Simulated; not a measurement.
# 1T-CdI₂ 3 layers from above and from the side

1T-CdI₂ 3 layers; a = 4.243 Å in the plane. This is the relaxed structure, by PBE with D3(BJ) dispersion.

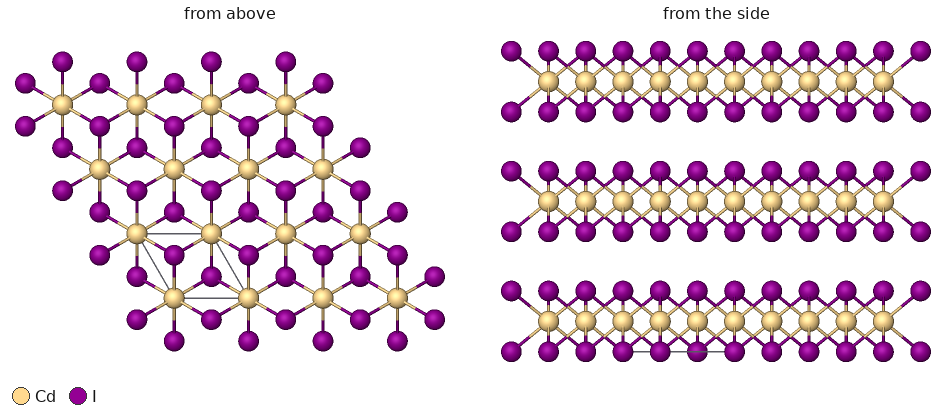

Three layers lie on one another. The gap between them, from the highest nuclei of one to the lowest of the next, measures 3.37 Å, and no bonds cross it. The closest atoms on its two sides are 4.17 Å apart. Around each Cd lie six I, at the corners of a regular octahedron, 3.00 Å away. Seen from above, the upper and lower neighbours of Cd show at different places, turned by about 60°, which tells the octahedron from a prism.

The run (cell relaxation, PBE-D3(BJ), CdI2, 9 atoms, k-mesh 12×12×1, cutoff 420 eV) took 5.9 min on 4 threads of AMD EPYC 7R13 (Zen 3), shared host.
